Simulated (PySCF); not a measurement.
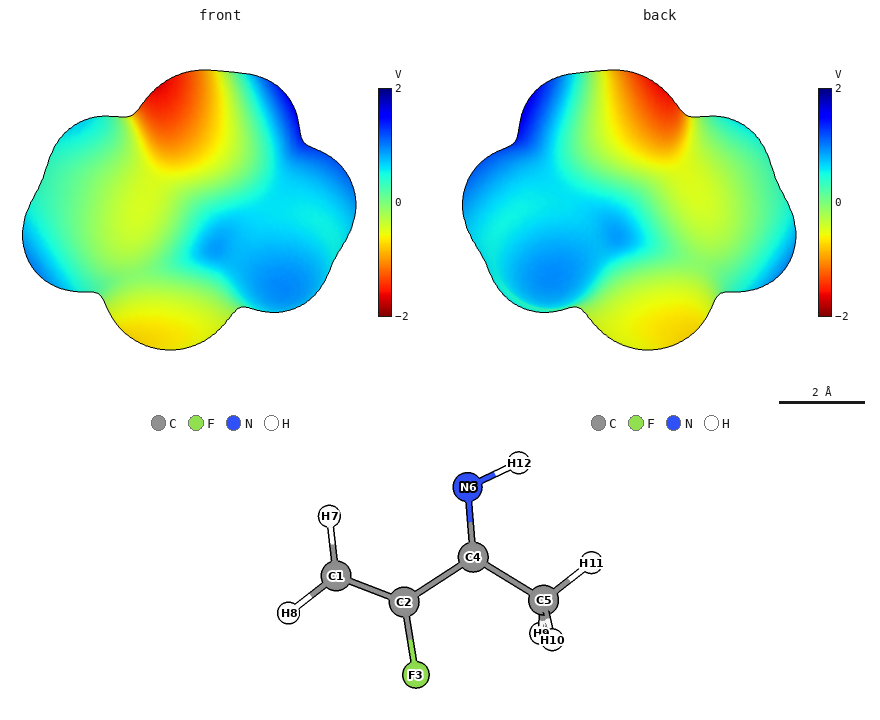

Figure 1: C4H6FN (SMILES [H]/N=C(\C)C(=C)F). The electrostatic potential painted on the density surface at 0.002 e/bohr³, seen from the front and from behind; red is negative and blue positive. The bare structure is drawn below in the same view.

Geometry: PBE0-D3(BJ)/def2-SVP.

Theory: CAM-B3LYP/def2-SVPD, SCF density, gas phase (PySCF).

```xyz
12

C     2.1938    0.4276   -0.3067
C     1.0010   -0.1532   -0.4079
F     0.8370   -1.2617   -1.1432
C    -0.2556    0.3113    0.2396
C    -1.4835   -0.4983   -0.0643
N    -0.1971    1.3412    0.9853
H     2.2774    1.3244    0.3064
H     3.0637    0.0172   -0.8208
H    -1.3414   -1.5487    0.2328
H    -1.6853   -0.5061   -1.1468
H    -2.3572   -0.0896    0.4612
H    -1.1229    1.5578    1.3644
```

Question: Which sites attract a positive test charge, and which a negative one?

Answer: A positive charge is drawn to the negative regions and a negative charge to the positive ones. The most negative region (about −1.6 V) lies over N6, the most positive (about +1.5 V) over H12. N6 is a likely acceptor of a hydrogen bond.

Question: What dipole moment does the calculation give?

Answer: Its dipole moment is 1.43 D.

The TDDFT CAM-B3LYP/def2-SVPD run behind this (12 atoms in its input) took 47 s of wall time on one thread of Arm Neoverse N1, with a peak memory of 0.81 GiB. The host was shared with other jobs, which can slow a run.
